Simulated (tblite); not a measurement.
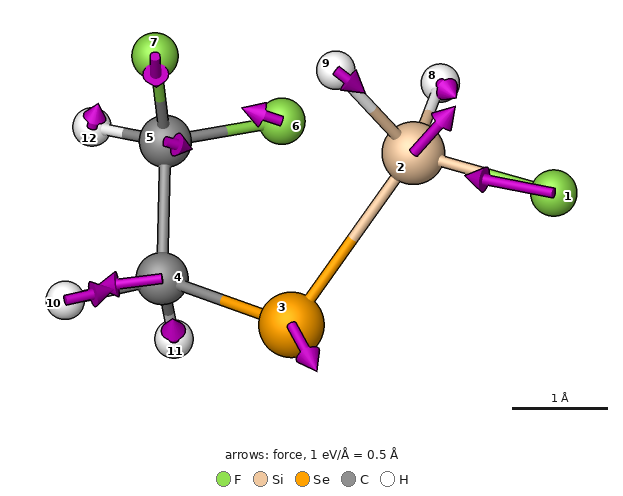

Starting geometry of C₂H₅F₃SeSi with the computed forces as purple arrows. The picture is a ball-and-stick view, seen from a free direction.

Method: GFN2-xTB geometry optimisation, gas phase in tblite. 

> Is this structure relaxed? If not, where do the atoms go?

It isn't relaxed: the largest force vector, on F1, is 2.10 eV/Å. The final displacements have little in common with the starting forces (cosine between the two patterns 0.18). After 97 geometry steps the energy has fallen by 0.510 eV. Se3 moves most after the best rigid fit: 0.84 Å. Largest moves by element: Se 0.84 Å, H 0.81 Å, F 0.58 Å, C 0.22 Å, Si 0.12 Å. Among the contacts that change: F1–Si2 1.689 → 1.604 Å, Se3–C4 1.931 → 1.979 Å, Si2–H9 1.498 → 1.452 Å, C4–H10 1.134 → 1.090 Å. Bond angles that change, for instance: Si2–Se3–C4 109.6° → 98.9°, F1–Si2–Se3 112.5° → 103.1°, H8–Si2–H9 108.8° → 117.5°. Among other motions, groups turn about Se3–C4 by about 55°, Si2–Se3 by about 35°. The run took 1 s on 1 thread of Arm Neoverse N1, with other jobs on the host.
